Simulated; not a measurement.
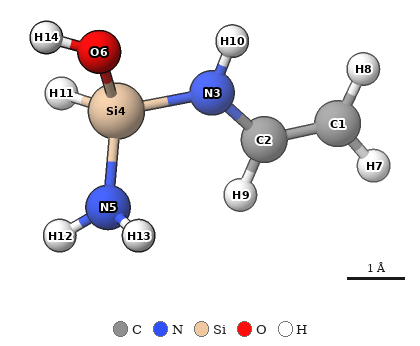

Figure 1. The starting structure (ball-and-stick view, seen at a tilt; atoms are numbered from 1 in the order of the input).

**Nudged elastic band of C$_{2}$H$_{8}$N$_{2}$OSi (part 1 of 2)**

System: C$_{2}$H$_{8}$N$_{2}$OSi.
Method: RKS PBE-D4/def2-SVP.

One setting was made poor on purpose. It belongs to a series of runs on one base structure; here: band between the two ends. Figures and captions count atoms from 1; the log counts them from 0 in places.

The input
```yaml
crystal:
  periodic: [false, false, false]
  atoms:
    - { symbol: C, position_ang: [-2.625311, 0.80041, 0.434049] }
    - { symbol: C, position_ang: [-1.43246, 0.411642, -0.071257] }
    - { symbol: "N", position_ang: [-0.375067, -0.15613, 0.62998] }
    - { symbol: Si, position_ang: [1.140443, -0.726222, -0.019591] }
    - { symbol: "N", position_ang: [1.507507, 0.278343, -1.372274] }
    - { symbol: O, position_ang: [2.104967, -0.667251, 1.3595] }
    - { symbol: H, position_ang: [-3.381763, 1.249428, -0.223089] }
    - { symbol: H, position_ang: [-2.873568, 0.68545, 1.501689] }
    - { symbol: H, position_ang: [-1.214565, 0.544144, -1.145764] }
    - { symbol: H, position_ang: [-0.533422, -0.284263, 1.633823] }
    - { symbol: H, position_ang: [1.190702, -2.126657, -0.574224] }
    - { symbol: H, position_ang: [2.047898, -0.072736, -2.163912] }
    - { symbol: H, position_ang: [1.557158, 1.29609, -1.291309] }
    - { symbol: H, position_ang: [2.874382, -1.261449, 1.331178] }
basis:
  gaussian: { orbitals: def2-SVP }
hamiltonian:
  xc: pbe
  dispersion: d4
neb:
  order_check: false
  images: 7
  f_tol: 0.2
  max_iterations: 60
  final_atoms:
    - { symbol: C, position_ang: [-2.47728778, 0.81989513, 0.75202865] }
    - { symbol: C, position_ang: [-1.33702685, -0.02350786, 0.25913933] }
    - { symbol: "N", position_ang: [-0.11124217, 0.31500777, 0.38028886] }
    - { symbol: Si, position_ang: [1.22869408, -0.64315454, -0.23591332] }
    - { symbol: "N", position_ang: [2.27653696, 0.27297212, -1.27350024] }
    - { symbol: O, position_ang: [2.04322673, -1.10468434, 1.15430048] }
    - { symbol: H, position_ang: [-3.15054783, 1.09006042, -0.0906605] }
    - { symbol: H, position_ang: [-3.09940896, 0.24443436, 1.47111461] }
    - { symbol: H, position_ang: [-1.65637967, -0.98542764, -0.23334188] }
    - { symbol: H, position_ang: [-2.09900244, 1.73939358, 1.23690912] }
    - { symbol: H, position_ang: [0.7601872, -1.81746605, -1.06464545] }
    - { symbol: H, position_ang: [2.14956133, 0.19185892, -2.28508317] }
    - { symbol: H, position_ang: [2.49675639, 1.23981814, -1.01762887] }
    - { symbol: H, position_ang: [2.96283401, -1.368401, 0.97579138] }
  initial_path:
    images:
      - { positions_ang: [[-2.625311, 0.80041, 0.434049], [-1.43246, 0.411642, -0.071257], [-0.375067, -0.15613, 0.62998], [1.140443, -0.726222, -0.019591], [1.507507, 0.278343, -1.372274], [2.104967, -0.667251, 1.3595], [-3.381763, 1.249428, -0.223089], [-2.873568, 0.68545, 1.501689], [-1.214565, 0.544144, -1.145764], [-0.533422, -0.284263, 1.633823], [1.190702, -2.126657, -0.574224], [2.047898, -0.072736, -2.163912], [1.557158, 1.29609, -1.291309], [2.874382, -1.261449, 1.331178]] }
      - { positions_ang: [[-2.56142573, 0.78377776, 0.43653685], [-1.4135659, 0.36996967, -0.09623936], [-0.34138295, -0.16202001, 0.58022893], [1.16765317, -0.77959349, -0.02876805], [1.60008159, 0.26074219, -1.29094601], [2.11877682, -0.74944244, 1.33239371], [-3.35044944, 1.2099871, -0.20232125], [-2.75973937, 0.74773395, 1.50164609], [-1.24925608, 0.44432103, -1.1622436], [-0.71616889, -0.13406406, 1.52382019], [1.13135885, -2.15229993, -0.61054085], [1.88480445, -0.00119281, -2.09712359], [1.56124425, 1.25525611, -1.12427545], [2.91497024, -1.12237608, 1.26663138]] }
      - { positions_ang: [[-2.49754047, 0.76714553, 0.43902471], [-1.39467181, 0.32829735, -0.12122172], [-0.3076989, -0.16791002, 0.53047786], [1.19486334, -0.83296497, -0.03794511], [1.69265619, 0.24314139, -1.20961801], [2.13258663, -0.83163388, 1.30528742], [-3.31913588, 1.1705462, -0.1815535], [-2.64591074, 0.81001789, 1.50160318], [-1.28394715, 0.34449807, -1.17872319], [-0.89891578, 0.01613488, 1.41381737], [1.07201569, -2.17794285, -0.6468577], [1.7217109, 0.07035038, -2.03033518], [1.56533051, 1.21442221, -0.95724189], [2.95555848, -0.98330317, 1.20208476]] }
      - { positions_ang: [[-2.4336552, 0.75051329, 0.44151256], [-1.37577771, 0.28662502, -0.14620407], [-0.27401485, -0.17380004, 0.48072679], [1.22207351, -0.88633646, -0.04712216], [1.78523078, 0.22554058, -1.12829002], [2.14639645, -0.91382532, 1.27818113], [-3.28782232, 1.1311053, -0.16078575], [-2.53208212, 0.87230184, 1.50156027], [-1.31863823, 0.2446751, -1.19520279], [-1.08166268, 0.16633382, 1.30381456], [1.01267254, -2.20358578, -0.68317455], [1.55861735, 0.14189357, -1.96354677], [1.56941676, 1.17358832, -0.79020834], [2.99614672, -0.84423025, 1.13753814]] }
      - { positions_ang: [[-2.36976993, 0.73388106, 0.44400042], [-1.35688361, 0.2449527, -0.17118643], [-0.2403308, -0.17969005, 0.43097572], [1.24928368, -0.93970795, -0.05629922], [1.87780537, 0.20793978, -1.04696202], [2.16020627, -0.99601676, 1.25107484], [-3.25650876, 1.0916644, -0.140018], [-2.41825349, 0.93458579, 1.50151735], [-1.3533293, 0.14485213, -1.21168239], [-1.26440957, 0.31653276, 1.19381174], [0.95332938, -2.22922871, -0.7194914], [1.3955238, 0.21343676, -1.89675836], [1.57350302, 1.13275443, -0.62317478], [3.03673495, -0.70515733, 1.07299152]] }
      - { positions_ang: [[-2.39664939, 0.75538458, 0.52100747], [-1.35191942, 0.17783756, -0.06360499], [-0.20805864, -0.05601559, 0.41830401], [1.24413628, -0.8655696, -0.10120274], [1.97748827, 0.22419786, -1.10359658], [2.13096138, -1.02318366, 1.22688125], [-3.23001853, 1.09126341, -0.12767862], [-2.58854236, 0.76204793, 1.49391667], [-1.4290919, -0.13771781, -0.96709726], [-1.47305778, 0.67224796, 1.20458609], [0.90504383, -2.12628804, -0.80577991], [1.58403318, 0.2080423, -1.99383956], [1.80431636, 1.15952036, -0.7217883], [3.01825972, -0.87096825, 1.04869148]] }
      - { positions_ang: [[-2.42352886, 0.77688809, 0.59801453], [-1.34695523, 0.11072242, 0.04397645], [-0.17578649, 0.06765886, 0.40563229], [1.23898888, -0.79143125, -0.14610627], [2.07717116, 0.24045595, -1.16023113], [2.1017165, -1.05035055, 1.20268766], [-3.20352829, 1.09086241, -0.11533925], [-2.75883123, 0.58951007, 1.48631598], [-1.50485449, -0.42028775, -0.72251213], [-1.681706, 1.02796317, 1.21536043], [0.85675829, -2.02334738, -0.89206843], [1.77254257, 0.20264784, -2.09092076], [2.0351297, 1.18628628, -0.82040183], [2.99978448, -1.03677917, 1.02439145]] }
      - { positions_ang: [[-2.45040832, 0.79839161, 0.67502159], [-1.34199104, 0.04360728, 0.15155789], [-0.14351433, 0.19133332, 0.39296058], [1.23384148, -0.71729289, -0.19100979], [2.17685406, 0.25671403, -1.21686569], [2.07247162, -1.07751745, 1.17849407], [-3.17703806, 1.09046142, -0.10299988], [-2.92912009, 0.41697221, 1.4787153], [-1.58061708, -0.7028577, -0.47792701], [-1.89035422, 1.38367837, 1.22613477], [0.80847274, -1.92040672, -0.97835694], [1.96105195, 0.19725338, -2.18800196], [2.26594305, 1.21305221, -0.91901535], [2.98130924, -1.20259008, 1.00009142]] }
      - { positions_ang: [[-2.47728778, 0.81989513, 0.75202865], [-1.33702685, -0.02350786, 0.25913933], [-0.11124217, 0.31500777, 0.38028886], [1.22869408, -0.64315454, -0.23591332], [2.27653696, 0.27297212, -1.27350024], [2.04322673, -1.10468434, 1.15430048], [-3.15054783, 1.09006042, -0.0906605], [-3.09940896, 0.24443436, 1.47111461], [-1.65637967, -0.98542764, -0.23334188], [-2.09900244, 1.73939358, 1.23690912], [0.7601872, -1.81746605, -1.06464545], [2.14956133, 0.19185892, -2.28508317], [2.49675639, 1.23981814, -1.01762887], [2.96283401, -1.368401, 0.97579138]] }
```

Run as:
```bash
dft run input.yaml --threads 2 --pin off --max-ram 3072MiB --backend cpu --events-out ev --progress --plain --runs-dir out
```

Output
```
Engine: dft, aarch64-unknown-linux-gnu
Functional definition: PBE
  parameter kappa = 0.804
  parameter beta = 0.06672455060314922
  exchange = pbe_x(kappa = kappa, mu = beta*pi^2/3)
  correlation = pbe_c(beta = beta)
1463 factors; their error is unknown
mean field evaluation 1: about -15071.4122 eV, gradient 9.6e1 eV
mean field evaluation 2: about -15029.7073 eV, gradient 1.6e2 eV
mean field evaluation 4: about -15090.3536 eV, gradient 1.0e1 eV
mean field evaluation 8: about -15090.5882 eV, gradient 1.8e-1 eV
mean field evaluation 16: about -15090.5112 eV, gradient 3.0e-3 eV
mean field -15090.51119042 eV, -554.5660575321 hartree, gradient 1.5e-5 eV, S^2 0.000000; 0 other end points of the search recorded, 0 dependent functions left out
the calculation of the forces begins
reference -15090.51123059 eV, -554.5660590083 hartree; 28, 28 occupied and 100, 100 virtual orbitals, 1463 factors
1463 factors; their error is unknown
mean field evaluation 32: about -15090.3724 eV, gradient 2.8e-1 eV
mean field -15090.37254010 eV, -554.5609622266 hartree, gradient 6.3e-5 eV, S^2 0.000000; 0 other end points of the search recorded, 0 dependent functions left out
[... from here on the field's lines of each further geometry are left out, up to the last ...]
NEB iter   1: max|band force component| = 1.400e1 eV/Å  barrier→ = 6.2018 eV  barrier← = 6.0467 eV  Δτ_max = 0.1972 Å  (278 SCF iters)
NEB iter   2: max|band force component| = 2.892e0 eV/Å  barrier→ = 3.7771 eV  barrier← = 3.6219 eV  Δτ_max = 0.1962 Å  (247 SCF iters)
NEB iter   3: max|band force component| = 1.683e0 eV/Å  barrier→ = 2.6822 eV  barrier← = 2.5271 eV  Δτ_max = 0.1966 Å  (242 SCF iters)
NEB iter   4: max|band force component| = 1.388e0 eV/Å  barrier→ = 2.0036 eV  barrier← = 1.8485 eV  Δτ_max = 0.1980 Å  (212 SCF iters)
NEB iter   5: max|band force component| = 1.314e0 eV/Å  barrier→ = 2.3842 eV  barrier← = 2.2291 eV  Δτ_max = 0.1952 Å  (223 SCF iters)
NEB iter   6: max|band force component| = 5.190e-1 eV/Å  barrier→ = 2.4727 eV  barrier← = 2.3176 eV  Δτ_max = 0.1178 Å  (213 SCF iters)
NEB iter   7: max|band force component| = 2.281e0 eV/Å  barrier→ = 2.1585 eV  barrier← = 2.0033 eV  CI = image 4  Δτ_max = 0.2000 Å  (216 SCF iters)
NEB iter   8: max|band force component| = 1.716e0 eV/Å  barrier→ = 2.4716 eV  barrier← = 2.3165 eV  CI = image 4  Δτ_max = 0.1988 Å  (223 SCF iters)
NEB iter   9: max|band force component| = 7.429e-1 eV/Å  barrier→ = 2.6822 eV  barrier← = 2.5270 eV  CI = image 4  Δτ_max = 0.1058 Å  (218 SCF iters)
NEB iter  10: max|band force component| = 3.246e-1 eV/Å  barrier→ = 2.6382 eV  barrier← = 2.4831 eV  CI = image 4  Δτ_max = 0.1721 Å  (215 SCF iters)
NEB iter  11: max|band force component| = 8.544e-1 eV/Å  barrier→ = 2.6314 eV  barrier← = 2.4763 eV  CI = image 4  Δτ_max = 0.0871 Å  (212 SCF iters)
NEB iter  12: max|band force component| = 3.765e-1 eV/Å  barrier→ = 2.6233 eV  barrier← = 2.4682 eV  CI = image 4  Δτ_max = 0.1749 Å  (215 SCF iters)
NEB iter  13: max|band force component| = 1.047e0 eV/Å  barrier→ = 2.6225 eV  barrier← = 2.4674 eV  CI = image 4  Δτ_max = 0.0868 Å  (217 SCF iters)
NEB iter  14: max|band force component| = 3.896e-1 eV/Å  barrier→ = 2.6152 eV  barrier← = 2.4601 eV  CI = image 4  Δτ_max = 0.0799 Å  (213 SCF iters)
NEB iter  15: max|band force component| = 2.964e-1 eV/Å  barrier→ = 2.6115 eV  barrier← = 2.4564 eV  CI = image 4  Δτ_max = 0.0340 Å  (216 SCF iters)
the calculation of the forces begins
reference -15090.34441929 eV, -554.5599288061 hartree; 28, 28 occupied and 100, 100 virtual orbitals, 1463 factors
1463 factors; their error is unknown
mean field evaluation 1088: about -15087.9074 eV, gradient 2.9e-1 eV
mean field -15087.90761060 eV, -554.4703777383 hartree, gradient 2.4e-5 eV, S^2 0.000000; 1 other end points of the search recorded, 0 dependent functions left out
the calculation of the forces begins
reference -15087.90765160 eV, -554.4703792453 hartree; 28, 28 occupied and 100, 100 virtual orbitals, 1463 factors
NEB iter  16: max|band force component| = 6.029e-2 eV/Å  barrier→ = 2.6089 eV  barrier← = 2.4538 eV  CI = image 4  Δτ_max = 0.0000 Å  (444 SCF iters)
```

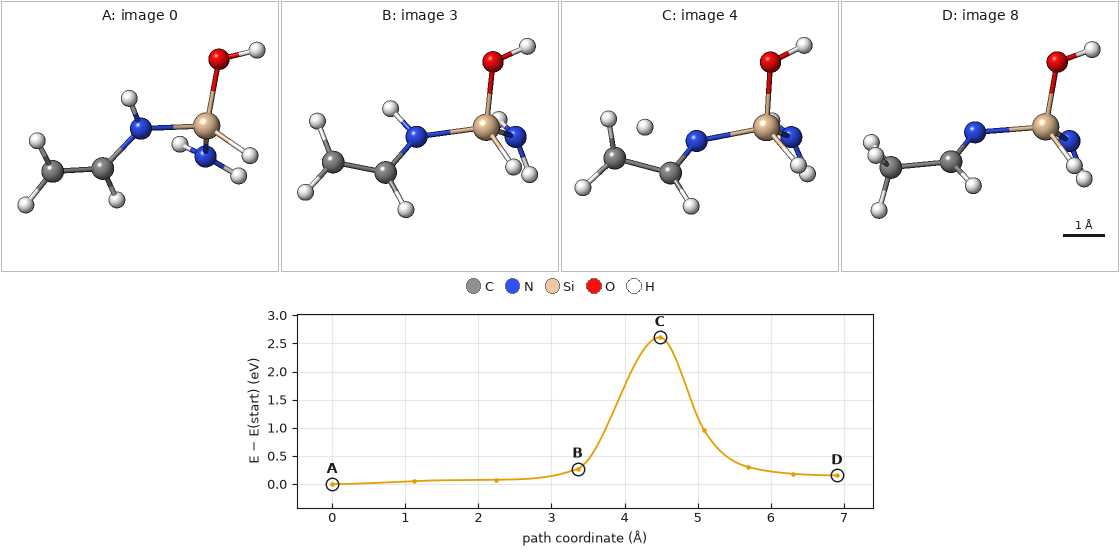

Figure 2. Images of the last band (counted from 0; ball-and-stick, seen at a tilt) above the energy along the path; the line is a cubic interpolation that uses the forces. The highest image is number 4, 2.609 eV above the start and 2.454 eV above the end (the climbing image); the end lies 0.155 eV above the start. The path is 6.91 Å long. The band converged in 16 iterations.

The PBE-D4/def2-SVP path search behind this (14 atoms in its input) needed 5.3 min of wall time on 2 threads of Arm Neoverse V1, with a peak memory of 0.17 GiB. The host was shared, and the program was a development build.
